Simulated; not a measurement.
# Amorphous 96SiO₂-4B₂O₃ (mol %): density of states

Amorphous 96SiO₂-4B₂O₃ (mol %). The cell has 86 atoms. It was melted and quenched with a classical force field, then relaxed with the functional used here. Calculated with the PBE functional (a plane-wave cutoff of 420 eV and the Γ point alone). The curves show what each element contributes.

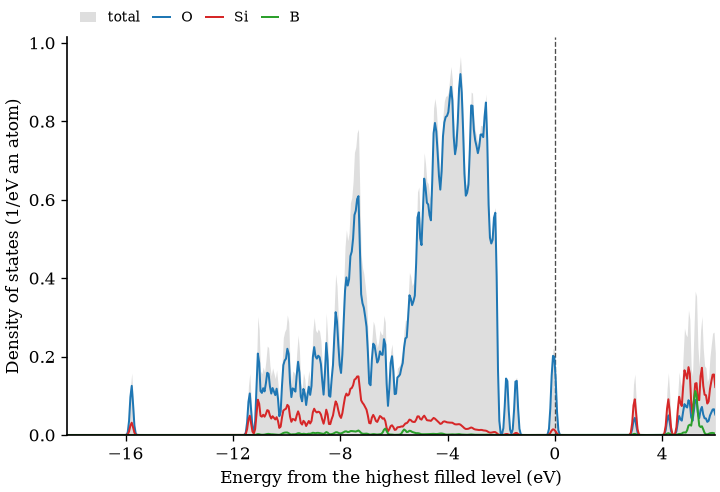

Filled and empty levels are 3.0 eV apart. Only the Γ point was run; other k-points may narrow this a little. The uppermost 1.5 eV of filled states are almost all O p. Above the gap the curves fall short of the total, since atomic orbitals describe the empty states only in part. The group between −11.5 and −1.3 eV holds 6 electrons an oxygen atom: the O p shell. Gaps from PBE are as a rule too small. This cell is one sample of the disorder; single levels at the edges of the gap, and with them its width, differ from sample to sample.

Cost of the run (SCF and DOS, PBE, Si27B2O57, 86 atoms, k-mesh 1×1×1, cutoff 420 eV): 19 s of wall time on 4 threads of Arm Neoverse V1, shared host.
